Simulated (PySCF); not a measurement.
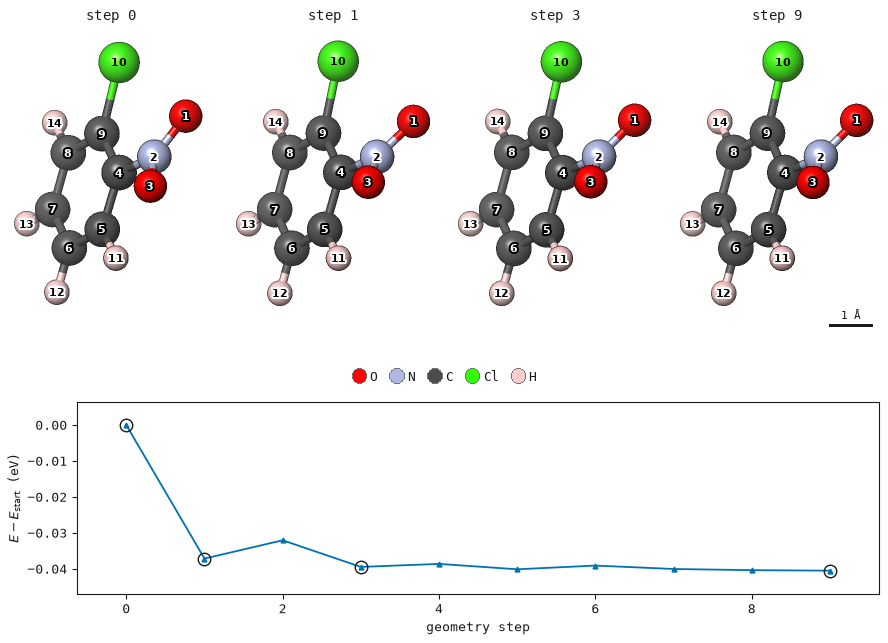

Frames of a relaxation of C6H4ClNO2, marked on the history of the run. The picture is a ball-and-stick view, seen from a free direction.

The start comes from GFN2-xTB.

Theory: PBE0-D3(BJ)/def2-SVP geometry optimisation, gas phase in PySCF. 

### Describe the path.

Over 9 geometry steps the energy falls by 0.040 eV. The largest move after the best rigid fit is that of O1, 0.16 Å. Largest moves by element: O 0.16 Å, Cl 0.05 Å, H 0.04 Å, N 0.02 Å, C 0.02 Å. Some distances before and after: N2–C4 1.445 → 1.468 Å, C5–H11 1.080 → 1.091 Å, C5–C6 1.379 → 1.388 Å, C8–C9 1.391 → 1.397 Å. From step 0 to 1: O1 moves most (0.19 Å), energy −0.037 eV. From step 1 to 3: O and Cl atoms move most (0.04 Å), energy −0.002 eV. From step 3 to 9: O3 moves most (0.02 Å), energy −0.001 eV.

| step | E − E(0), eV |
| --- | --- |
| 0 | 0.0000 |
| 1 | -0.0371 |
| 2 | -0.0320 |
| 3 | -0.0394 |
| 4 | -0.0386 |
| 5 | -0.0401 |
| 6 | -0.0391 |
| 7 | -0.0400 |
| 8 | -0.0403 |
| 9 | -0.0405 |

Run time: the PBE0-D3(BJ)/def2-SVP geometry optimisation behind this (14 atoms in its input) needed 83 s on one thread of AMD EPYC 9R45, with a peak memory of 0.69 GiB. The host was shared with other jobs, which can slow a run.
